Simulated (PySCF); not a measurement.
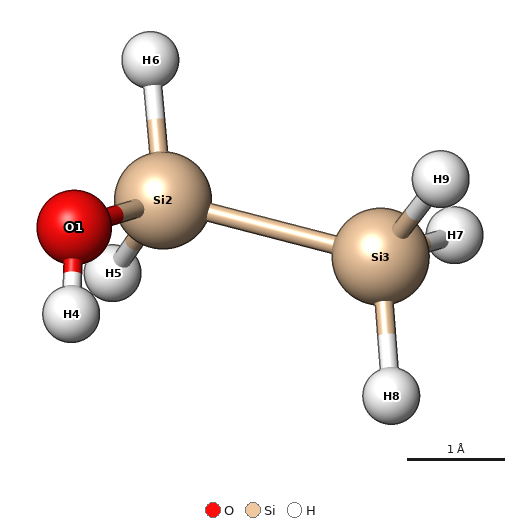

The input geometry (ball-and-stick view, seen at a tilt; atoms are numbered from 1 in the order of the input). Bond lengths as drawn: H–O 0.96 Å, H–Si 1.48 to 1.49 Å, O–Si 1.65 Å and Si–Si 2.35 Å.

# Si$_{2}$H$_{6}$O (charge +1): single-point calculation

Si$_{2}$H$_{6}$O, charge +1, multiplicity 2, computed with B3LYP/6-31G*, UKS (PySCF 2.14.0).

The geometry is that of the parent species in another charge or spin state. The geometry comes from this level: PBE0-D4/def2-TZVP.

### Input file (run.py)
```python
from pyscf import gto, dft

mol = gto.Mole()
mol.atom = [
    ('O', (-1.609000, 1.039900, -0.762000)),
    ('Si', (0.004800, 0.933100, -0.415900)),
    ('Si', (0.544200, -1.038400, 0.738600)),
    ('H', (-1.996600, 0.341400, -1.290800)),
    ('H', (0.830600, 0.994500, -1.657800)),
    ('H', (0.311400, 2.125200, 0.413000)),
    ('H', (2.012900, -1.104800, 0.974500)),
    ('H', (0.146200, -2.228200, -0.066200)),
    ('H', (-0.156000, -1.109100, 2.049500)),
]
mol.charge = 1
mol.basis = '6-31g*'
mol.spin = 1
mol.verbose = 3
mol.max_memory = 1860
mol.build()

mf = dft.UKS(mol, xc='b3lyp')
mf.conv_tol = 1e-10
mf.grids.level = 5
mf.kernel()
if not mf.converged:
    mf = mf.newton().run(mf.mo_coeff, mf.mo_occ)

etot = mf.e_tot
print('E(%s) = %.9f' % ('B3LYP', etot))
```

Run on 1 thread of Arm Neoverse V1, 24 GiB of memory available, shared host.

Launch command:
```bash
OMP_NUM_THREADS=1 python run.py
```

### What the program printed
```
WARN: HOMO -0.297435998835877 >= LUMO -0.297435998835877

converged SCF energy = -657.473807187469  <S^2> = 0.75450547  2S+1 = 2.0045004
E(B3LYP) = -657.473807187
```

### Results in brief

```json
{"quantity": "outcome", "value": "converged"}
{"quantity": "total energy", "value": "−657.473807 hartree"}
{"quantity": "basis functions", "value": "62"}
{"quantity": "⟨S²⟩", "value": "0.755"}
{"quantity": "wall time", "value": "30 s"}
{"quantity": "peak memory", "value": "0.35 GiB"}
```

### Notes

Further notes kept with the run: dipole of an ion depends on the origin.
